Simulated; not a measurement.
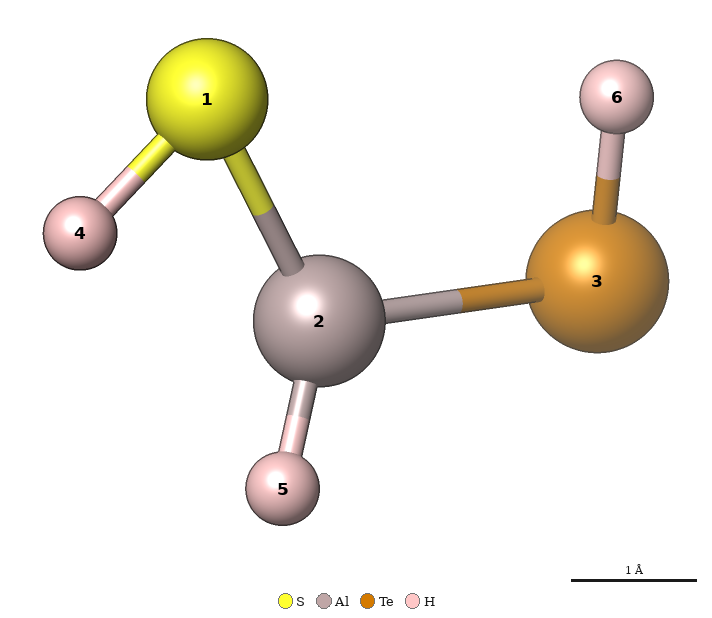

(Drawn from a calculation with the program.)

Orthographic view. Distant atoms are faded towards the background colour. Geometry: atoms displaced at random (about 0.13 Å) from a stationary point of GFN2-xTB.

Write a Z-matrix (Å, degrees) in the order of the atom numbers, with these reference atoms: 2 to 1; 3 to 2, 1; 4 to 1, 2, 3; 5 to 2, 1, 4; 6 to 3, 2, 5.

```
S  
Al   1   2.238
Te   2   2.667   1   118.9
H    1   1.497   2    76.1   3   172.2
H    2   1.408   1   125.9   4   -24.2
H    3   1.688   2    86.0   5  -149.8
```

Time and hardware: the CCSD(T)/def2-TZVPP run behind this (6 atoms in its input) took 2.6 min on 4 threads (processor not recorded). The program was a development build.
